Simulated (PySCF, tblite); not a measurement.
# C₉H₂₁O₂ radical, a radical with neighbours: infrared bands and interaction energy

What infrared bands and interaction energy should one expect for `[CH2]C(=C)CC` with 2 × `COC`?

Programs: tblite 0.8.0 and PySCF 2.14.0. All values are calculated, for the isolated system unless a continuum is named. Atoms count from 0, parts from 1.

## (1) Starting point

32 atoms, charge 0, multiplicity 2; geometry: rigid parts in contact. Parts: 1 = atoms 0–13, `[CH2]C(=C)CC`, charge 0; 2 = atoms 14–22, `COC`, charge 0; 3 = atoms 23–31, `COC`, charge 0.

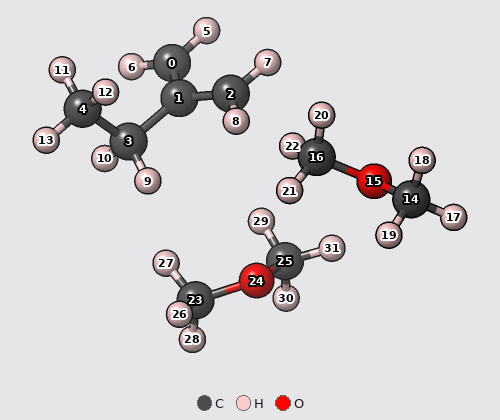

The starting geometry (carbon dark grey, hydrogen pink, oxygen red), atoms numbered.

## (2) Bringing the parts together with GFN1-xTB

What the job is given:

```
{"job": {"kind": "dock", "xc": "GFN1-xTB", "basis": "xTB"}, "charge": 0, "multiplicity": 2, "parts": [{"atoms": "0-13", "charge": 0, "multiplicity": 2}, {"atoms": "14-22", "charge": 0, "multiplicity": 1}, {"atoms": "23-31", "charge": 0, "multiplicity": 1}]}
C     -1.060140    -1.268734    -0.746810
C     -0.701412    -0.022175    -0.277473
C     -1.583361     0.783569     0.412544
C      0.717998     0.459552    -0.489166
C      1.607745     0.025446     0.679848
H     -2.055269    -1.661424    -0.595239
H     -0.364417    -1.895386    -1.284242
H     -2.599274     0.469982     0.605616
H     -1.295344     1.757194     0.779938
H      0.734935     1.550632    -0.569095
H      1.118464     0.046432    -1.419820
H      1.620335    -1.062155     0.762222
H      1.231513     0.440292     1.615816
H      2.628228     0.376775     0.525861
C     -3.560970     6.172473     2.178588
O     -3.191807     4.971375     1.541251
C     -2.132414     4.279842     2.161405
H     -4.375269     6.605742     1.594346
H     -3.910334     5.992358     3.205483
H     -2.722388     6.882908     2.211013
H     -2.396745     3.971345     3.183141
H     -1.222023     4.895001     2.203450
H     -1.936309     3.390587     1.558987
C      0.571914     3.740114    -2.336121
O     -0.758163     4.033988    -1.976050
C     -1.733367     3.321761    -2.701881
H      1.215836     4.362362    -1.711369
H      0.812246     2.681773    -2.159589
H      0.761336     3.972955    -3.393899
H     -1.644376     2.237989    -2.539076
H     -1.657708     3.523512    -3.780107
H     -2.707662     3.658459    -2.341988
```

Method: GFN1-xTB search for minima from random contacts, gas phase.

Command:

```sh
> OMP_NUM_THREADS=1 python cluster_run.py task.json out
```

One launch serves the whole session: the jobs run in the order shown.

Standard output:

```text
step      E/eV     max force
  0   -1079.25698    0.125
  1   -1079.25787    0.110
  2   -1079.26000    0.078
  3   -1079.26082    0.085
  4   -1079.26216    0.098
  5   -1079.26353    0.108
  6   -1079.26551    0.122
  7   -1079.26766    0.113
  8   -1079.27000    0.102
  9   -1079.27235    0.107
 10   -1079.27472    0.115
 11   -1079.27691    0.117
 12   -1079.27867    0.070
 13   -1079.28005    0.081
 14   -1079.28139    0.077
 15   -1079.28280    0.104
 16   -1079.28417    0.082
 17   -1079.28546    0.085
 18   -1079.28692    0.081
 19   -1079.28874    0.104
 20   -1079.29081    0.117
 21   -1079.29268    0.104
 22   -1079.29423    0.099
 23   -1079.29565    0.080
 24   -1079.29689    0.070
 25   -1079.29793    0.065
 26   -1079.29894    0.063
 27   -1079.30002    0.055
 28   -1079.30104    0.054
 29   -1079.30175    0.044
 30   -1079.30216    0.041
 31   -1079.30251    0.037
 32   -1079.30286    0.032
 33   -1079.30317    0.033
 34   -1079.30348    0.041
 35   -1079.30386    0.045
 36   -1079.30434    0.047
 37   -1079.30491    0.042
 38   -1079.30553    0.050
 39   -1079.30624    0.064
 40   -1079.30716    0.075
 41   -1079.30828    0.076
 42   -1079.30931    0.073
 43   -1079.31003    0.061
 44   -1079.31057    0.052
 45   -1079.31103    0.052
 46   -1079.31146    0.039
 47   -1079.31178    0.031
 48   -1079.31202    0.035
 49   -1079.31229    0.049
 50   -1079.31272    0.055
 51   -1079.31327    0.045
 52   -1079.31397    0.056
 53   -1079.31491    0.066
 54   -1079.31631    0.081
 55   -1079.31802    0.108
 56   -1079.31961    0.096
 57   -1079.32077    0.070
 58   -1079.32159    0.073
 59   -1079.32213    0.107
 60   -1079.32363    0.081
 61   -1079.32517    0.100
 62   -1079.32629    0.068
 63   -1079.32721    0.062
 64   -1079.32810    0.056
 65   -1079.32897    0.047
 66   -1079.32959    0.054
 67   -1079.33009    0.045
 68   -1079.33092    0.050
 69   -1079.33174    0.053
 70   -1079.33279    0.060
 71   -1079.33360    0.055
 72   -1079.33421    0.047
 73   -1079.33474    0.043
 74   -1079.33527    0.038
 75   -1079.33572    0.046
 76   -1079.33605    0.039
 77   -1079.33631    0.039
 78   -1079.33658    0.031
 79   -1079.33688    0.041
 80   -1079.33719    0.040
 81   -1079.33758    0.036
 82   -1079.33813    0.039
 83   -1079.33878    0.042
 84   -1079.33937    0.064
 85   -1079.33982    0.056
 86   -1079.34020    0.073
 87   -1079.34050    0.035
 88   -1079.34079    0.027
 89   -1079.34106    0.039
 90   -1079.34127    0.046
 91   -1079.34165    0.045
 92   -1079.34210    0.056
 93   -1079.34264    0.059
 94   -1079.34325    0.060
 95   -1079.34398    0.053
 96   -1079.34490    0.061
 97   -1079.34566    0.062
 98   -1079.34635    0.056
 99   -1079.34687    0.047
100   -1079.34752    0.043
101   -1079.34821    0.041
102   -1079.34882    0.051
103   -1079.34940    0.059
104   -1079.35018    0.062
105   -1079.35126    0.082
106   -1079.35249    0.072
107   -1079.35354    0.062
108   -1079.35437    0.071
109   -1079.35514    0.061
110   -1079.35601    0.053
111   -1079.35667    0.041
112   -1079.35707    0.041
113   -1079.35739    0.040
114   -1079.35775    0.045
115   -1079.35825    0.067
116   -1079.35901    0.066
117   -1079.36022    0.064
118   -1079.36122    0.077
119   -1079.36244    0.073
120   -1079.36387    0.074
121   -1079.36550    0.085
122   -1079.36697    0.064
123   -1079.36779    0.088
124   -1079.36882    0.059
125   -1079.36989    0.060
126   -1079.37089    0.070
127   -1079.37164    0.065
128   -1079.37251    0.059
129   -1079.37355    0.058
130   -1079.37435    0.075
131   -1079.37528    0.058
132   -1079.37590    0.048
133   -1079.37642    0.044
134   -1079.37670    0.042
135   -1079.37703    0.032
136   -1079.37737    0.040
137   -1079.37766    0.031
138   -1079.37796    0.036
139   -1079.37831    0.038
140   -1079.37874    0.048
141   -1079.37918    0.059
142   -1079.37967    0.064
143   -1079.38016    0.044
144   -1079.38086    0.048
145   -1079.38128    0.053
146   -1079.38192    0.045
147   -1079.38258    0.057
148   -1079.38301    0.050
149   -1079.38358    0.064
150   -1079.38446    0.052
151   -1079.38503    0.047
152   -1079.38553    0.069
153   -1079.38599    0.041
154   -1079.38652    0.056
155   -1079.38696    0.047
156   -1079.38742    0.039
157   -1079.38782    0.042
158   -1079.38823    0.048
159   -1079.38867    0.049
160   -1079.38909    0.033
161   -1079.38943    0.034
162   -1079.38971    0.040
163   -1079.39000    0.050
164   -1079.39035    0.048
165   -1079.39080    0.045
166   -1079.39121    0.040
167   -1079.39155    0.036
168   -1079.39180    0.043
169   -1079.39210    0.033
170   -1079.39241    0.032
171   -1079.39273    0.033
172   -1079.39299    0.030
173   -1079.39324    0.037
174   -1079.39346    0.040
175   -1079.39369    0.035
176   -1079.39370    0.067
177   -1079.39413    0.045
178   -1079.39434    0.044
179   -1079.39478    0.033
180   -1079.39495    0.027
181   -1079.39535    0.030
182   -1079.39560    0.028
183   -1079.39593    0.040
184   -1079.39622    0.048
185   -1079.39653    0.047
186   -1079.39676    0.048
187   -1079.39712    0.036
188   -1079.39747    0.038
189   -1079.39781    0.035
190   -1079.39802    0.027
191   -1079.39818    0.020
192   -1079.39830    0.019
193   -1079.39841    0.020
194   -1079.39853    0.019
195   -1079.39866    0.021
196   -1079.39880    0.019
197   -1079.39893    0.020
198   -1079.39909    0.029
199   -1079.39929    0.034
200   -1079.39954    0.037
201   -1079.39954    0.037
202   -1079.40906    0.127
203   -1079.41608    0.261
204   -1079.42208    0.245
205   -1079.42798    0.256
206   -1079.43332    0.177
207   -1079.43965    0.161
208   -1079.44367    0.165
209   -1079.44780    0.146
210   -1079.45229    0.162
211   -1079.45632    0.156
212   -1079.45963    0.142
213   -1079.46341    0.128
214   -1079.46299    0.289
215   -1079.46699    0.233
216   -1079.45960    0.518
217   -1079.46912    0.174
218   -1079.47510    0.168
219   -1079.47163    0.292
220   -1079.47296    0.259
221   -1079.45565    0.391
222   -1079.47906    0.126
223   -1079.48108    0.220
224   -1079.48188    0.202
225   -1079.48360    0.170
226   -1079.48278    0.251
227   -1079.48761    0.132
228   -1079.48310    0.478
229   -1079.48613    0.271
230   -1079.48668    0.239
231   -1079.49398    0.117
232   -1079.49427    0.215
233   -1079.49611    0.147
234   -1079.49766    0.129
235   -1079.49958    0.064
236   -1079.50038    0.080
237   -1079.50169    0.062
238   -1079.50264    0.084
239   -1079.50357    0.073
240   -1079.50406    0.067
241   -1079.50463    0.048
242   -1079.50488    0.148
243   -1079.50554    0.070
244   -1079.50449    0.143
245   -1079.50633    0.055
246   -1079.50630    0.063
247   -1079.50695    0.029
248   -1079.50711    0.040
249   -1079.50744    0.043
250   -1079.50761    0.038
251   -1079.50779    0.025
252   -1079.50797    0.026
253   -1079.50815    0.028
254   -1079.50839    0.057
255   -1079.50856    0.033
256   -1079.50871    0.027
257   -1079.50880    0.033
258   -1079.50888    0.036
259   -1079.50897    0.026
260   -1079.50907    0.018
261   -1079.50907    0.033
262   -1079.50919    0.020
263   -1079.50920    0.018
264   -1079.50926    0.012

distinct minima (kcal/mol above the lowest): 0.00 1.72 4.84
binding energy -6.491 kcal/mol
```

Run time: 22 s. Hardware: 1 thread of Arm Neoverse N1, shared host.

Relaxation path:

```csv
step,energy from step 0 (eV),largest force (eV/Å)
0,0.0000,0.1241
11,-0.0199,0.1170
22,-0.0372,0.0985
33,-0.0462,0.0331
44,-0.0536,0.0515
55,-0.0610,0.1084
66,-0.0726,0.0541
77,-0.0793,0.0387
88,-0.0838,0.0279
99,-0.0899,0.0471
110,-0.0990,0.0527
121,-0.1085,0.0852
132,-0.1189,0.0485
143,-0.1232,0.0448
154,-0.1295,0.0559
165,-0.1338,0.0452
176,-0.1367,0.0672
187,-0.1401,0.0361
198,-0.1421,0.0294
209,-0.1908,0.1461
220,-0.2160,0.2590
231,-0.2370,0.1164
242,-0.2479,0.1481
253,-0.2512,0.0282
264,-0.2523,0.0121
```

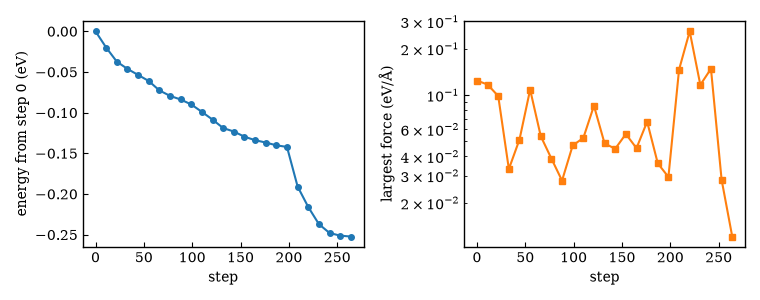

Energy and largest force along the relaxation.

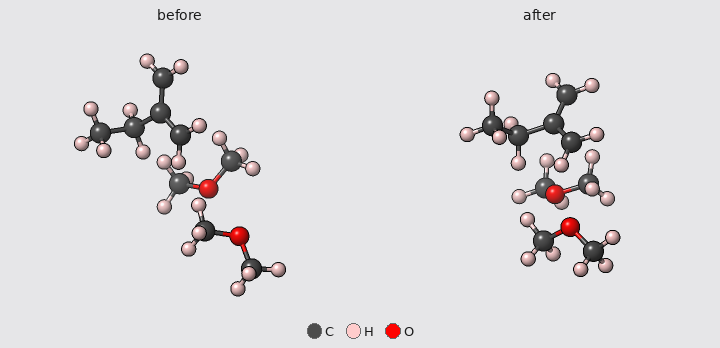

The geometry before (left) and after (right).

Close pairs (by a distance rule), those that changed most:

```csv
bond,before (Å),after (Å),change (Å)
O24–C25,1.409,1.413,+0.004
O15–C16,1.409,1.413,+0.004
C1–C2,1.380,1.382,+0.002
C16–H21,1.100,1.098,-0.001
C16–H22,1.092,1.091,-0.001
C3–C4,1.532,1.531,-0.001
C2–H8,1.080,1.079,-0.001
C1–C3,1.514,1.513,-0.001
```

Contacts between the parts in the structure taken on (a selection, picked against the atoms' radii; other short pairs can be missing):

```csv
atoms,distance (Å),kind (by distance and angle),angle (°)
H31···O15,2.51,weak hydrogen bond,140
H8···O15,2.52,weak hydrogen bond,132
```

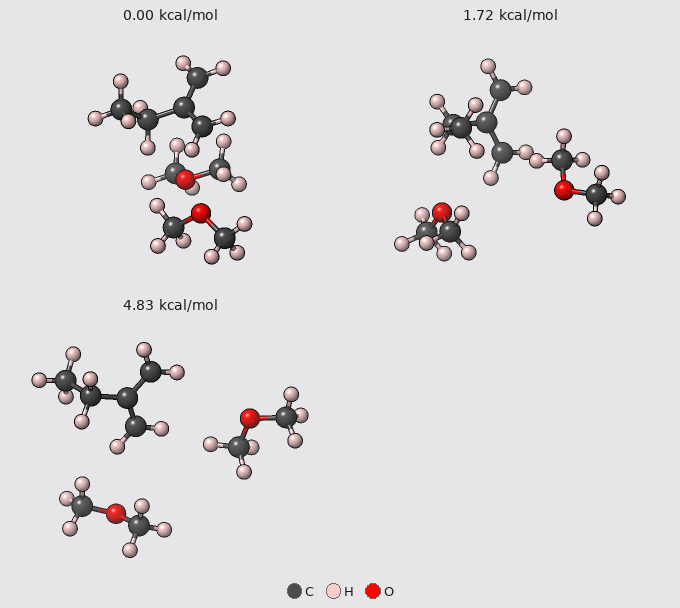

The minima found from 3 starts, with xTB energies counted from the lowest.

## (3) Infrared spectrum: GFN1-xTB

What the job is given:

```
{"job": {"kind": "ir", "xc": "GFN1-xTB", "basis": "xTB"}, "charge": 0, "multiplicity": 2, "parts": [{"atoms": "0-13", "charge": 0, "multiplicity": 2}, {"atoms": "14-22", "charge": 0, "multiplicity": 1}, {"atoms": "23-31", "charge": 0, "multiplicity": 1}]}
C     -1.882352    -0.249108    -1.622948
C     -1.499948     0.446856    -0.495649
C     -2.420925     1.036211     0.349071
C     -0.029094     0.551851    -0.155751
C      0.339664    -0.429795     0.959777
H     -2.923681    -0.356612    -1.891519
H     -1.159730    -0.707593    -2.281595
H     -3.482057     0.968227     0.156024
H     -2.118841     1.588609     1.225522
H      0.200714     1.571034     0.168859
H      0.576870     0.338773    -1.041576
H      0.139696    -1.455141     0.644711
H     -0.246191    -0.222319     1.855896
H      1.397984    -0.339646     1.205922
C     -2.708339     5.039610     2.150280
O     -1.834121     4.049229     1.661481
C     -0.479474     4.445270     1.593439
H     -3.713658     4.612982     2.141803
H     -2.449260     5.330453     3.178658
H     -2.693117     5.937521     1.516221
H     -0.095298     4.725125     2.584580
H     -0.344726     5.290691     0.905676
H      0.082591     3.589773     1.217121
C      0.776113     3.716511    -2.459007
O     -0.105063     3.653597    -1.361483
C     -1.473050     3.602991    -1.712037
H      1.790682     3.734277    -2.056148
H      0.663694     2.839683    -3.112350
H      0.609477     4.624446    -3.055942
H     -1.686231     2.739780    -2.357984
H     -1.786240     4.521003    -2.229255
H     -2.035766     3.499805    -0.782441
```

Method: GFN1-xTB harmonic vibrations, gas phase.

Standard output:

```text
mode    cm-1     km/mol
  1      16.2      0.04
  2      21.6      1.23
  3      30.7      0.60
  4      32.8      1.98
  5      44.2      3.09
  6      46.3      3.18
  7      58.5      3.18
  8      65.5      8.89
  9      69.7      4.83
 10      76.3      2.87
 11      83.9      4.31
 12      99.7      1.03
 13     124.6      1.11
 14     176.8      2.55
 15     177.5      5.43
 16     186.0      0.03
 17     216.8      9.01
 18     218.8      9.78
 19     230.0      0.15
 20     384.6      6.36
 21     391.2     10.91
 22     392.8      0.05
 23     407.7      0.32
 24     507.3      0.56
 25     525.3      7.97
 26     578.5      1.94
 27     713.9     59.10
 28     732.0     22.98
 29     800.5      8.63
 30     835.1      3.76
 31     934.4      0.86
 32     984.0     58.27
 33     985.2     45.13
 34    1015.1      8.59
 35    1023.9      3.23
 36    1071.4      0.07
 37    1082.5      6.15
 38    1127.3      8.09
 39    1129.3     14.97
 40    1163.0      0.09
 41    1163.2      0.12
 42    1201.2     10.48
 43    1201.9     88.70
 44    1205.4     19.87
 45    1206.4     14.70
 46    1233.6      2.34
 47    1267.6      8.21
 48    1268.7      4.96
 49    1300.8      2.92
 50    1355.0      4.31
 51    1364.5      3.71
 52    1391.1      9.05
 53    1427.8      0.23
 54    1428.2      0.63
 55    1438.8      0.60
 56    1439.3      0.80
 57    1459.3     18.70
 58    1463.1      4.90
 59    1465.1      6.97
 60    1466.4      3.16
 61    1468.3     10.69
 62    1469.0     13.14
 63    1478.0      4.85
 64    1479.1     12.55
 65    1483.1      9.09
 66    1484.1      5.68
 67    1488.5     26.38
 68    1489.1      7.10
 69    1489.4      3.53
 70    2954.1     28.06
 71    2954.7     29.25
 72    2961.9     68.90
 73    2963.5     42.40
 74    2968.2     39.90
 75    2970.5     53.59
 76    2975.0     27.40
 77    2982.5     34.79
 78    3016.0     14.77
 79    3031.7     16.25
 80    3041.4      8.82
 81    3061.5     16.65
 82    3064.8     17.28
 83    3074.9     23.51
 84    3076.3      3.04
 85    3078.8     22.81
 86    3081.2      9.30
 87    3115.3      4.57
 88    3121.5      9.38
 89    3170.0     11.58
 90    3182.7      7.15
```

Run time: 7.1 s. Hardware: 1 thread of Arm Neoverse N1, shared host; peak memory 0.19 GiB.

The strongest bands and the atoms that carry them:

```csv
cm⁻¹,km/mol,atoms
714,59.1,"H5 35 %, H6 27 %, C0 24 %"
984,58.3,"C16 28 %, C14 26 %, O15 21 %, H22 11 %"
985,45.1,"C25 28 %, C23 26 %, O24 21 %, H26 12 %"
1202,88.7,"O15 23 %, O24 20 %"
2962,68.9,"H30 31 %, H28 20 %, H27 19 %, H29 18 %"
2970,53.6,"H27 46 %, H28 43 %"
```

Strongest bands of the parts alone (cm⁻¹, km/mol): part 1: 716 (73), 1489 (25), 3080 (22); part 2: 1207 (63), 2960 (48), 2967 (87); part 3: 1207 (63), 2960 (48), 2967 (87).

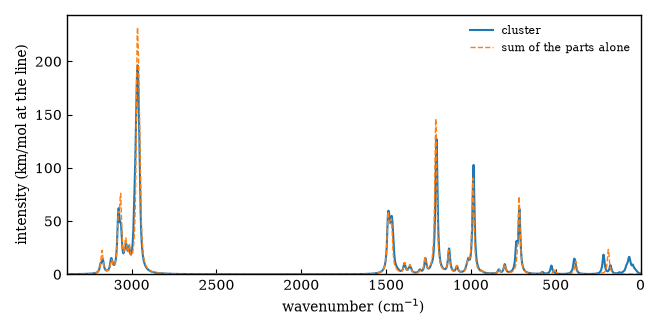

Infrared spectrum, unscaled, lines 14 cm⁻¹ wide, with the parts alone dashed.

On forming the cluster at 298.15 K and 1 atm (harmonic, kcal/mol): zero-point energy +1.27, all enthalpy terms beyond the electronic energy +2.56, −TΔS +19.35.

[end of part 1 of 4]
